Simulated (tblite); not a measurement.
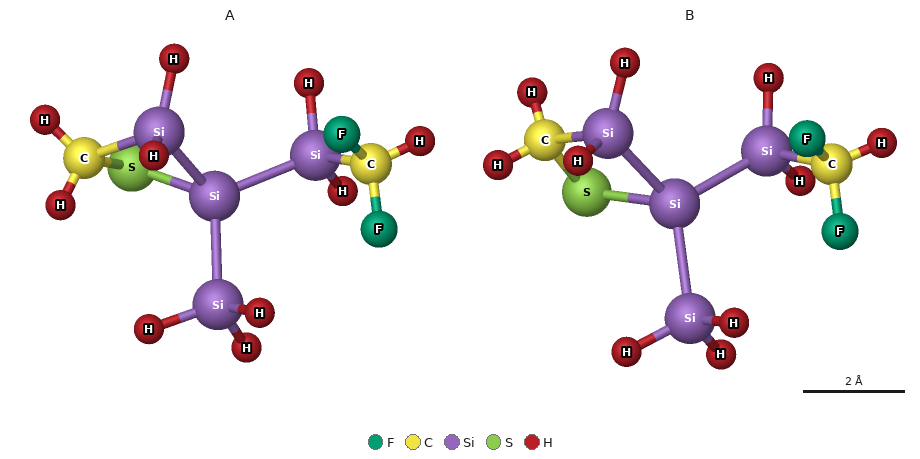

Two geometries of C₂H₁₀F₂SSi₄, drawn at one scale. One is the start of a relaxation, the other its converged end. Style: ball-and-stick. Shown face on.

These are results of GFN2-xTB geometry optimisation, gas phase in tblite, not measurements. 

Which geometry has the lower energy?

Answer. Structure B is the relaxed one. Over 116 geometry steps the energy falls by 93.7 kJ/mol. The largest move after the best rigid fit is that of an H atom, 0.95 Å. Largest moves by element: H 0.95 Å, S 0.54 Å, Si 0.40 Å, C 0.38 Å, F 0.26 Å. Near-neighbour distances that change, for instance: Si–Si 2.197 → 2.367 Å, Si–Si 2.248 → 2.359 Å, C–Si 1.833 → 1.938 Å, Si–Si 2.246 → 2.337 Å. Among the angles between lasting bonds that change: Si–Si–H 109.9° → 121.8°, Si–Si–H 111.0° → 121.3°, Si–C–S 95.9° → 105.3°. Among other motions, torsion angles change about C–Si by about 30°, C–S by about 30°, S–Si by about 30°. The run took 2.9 s on 1 thread of Arm Neoverse N1, with other jobs on the host.
